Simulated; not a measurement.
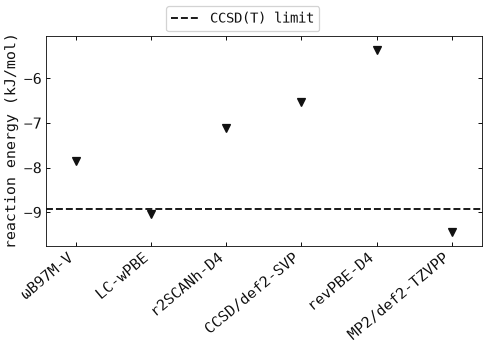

Electronic reaction energy of GeH₄Se ([GeH3][SeH]) + C₂H₈HfO₃S (C[O][Hf]([OH])([OH])[S]C) → CH₆HfO₃Se (C[O][Hf]([OH])([OH])[SeH]) + CH₆GeS (C[S][GeH3]) (SMILES in brackets) at several levels (functionals in def2-TZVPP unless a basis is named), isolated molecules at PBE0-D4 triple-zeta geometries, minima by their frequencies, no zero-point or thermal terms. The line is frozen-core CCSD(T) at the basis limit (MP2 extrapolated from triple and quadruple zeta, plus CCSD(T) less MP2 in a smaller set). No dispersion term is added to LC-wPBE. The distance of CCSD/def2-SVP and MP2/def2-TZVPP to the limit includes basis error. Core potentials past Kr.

Which level comes closest to the line (CCSD(T) limit), and which misses most?

Answer. Closest LC-wPBE (−9.0 kJ/mol), against −8.9 kJ/mol; farthest revPBE-D4 (−5.4 kJ/mol).

Give the values.

Answer.
```tsv
level	kJ/mol	less CCSD(T) limit
ωB97M-V	−7.9	1.1
LC-wPBE	−9.0	−0.1
r2SCANh-D4	−7.1	1.8
CCSD/def2-SVP	−6.5	2.4
revPBE-D4	−5.4	3.6
MP2/def2-TZVPP	−9.4	−0.5
CCSD(T) limit	−8.9	0.0
```

Note: no scalar relativity up to krypton; outer-core shells are correlated without core-valence functions, which makes the correlated values less sure; spin-orbit coupling is left out, and with Hf it can shift these values; one conformer of each flexible molecule.
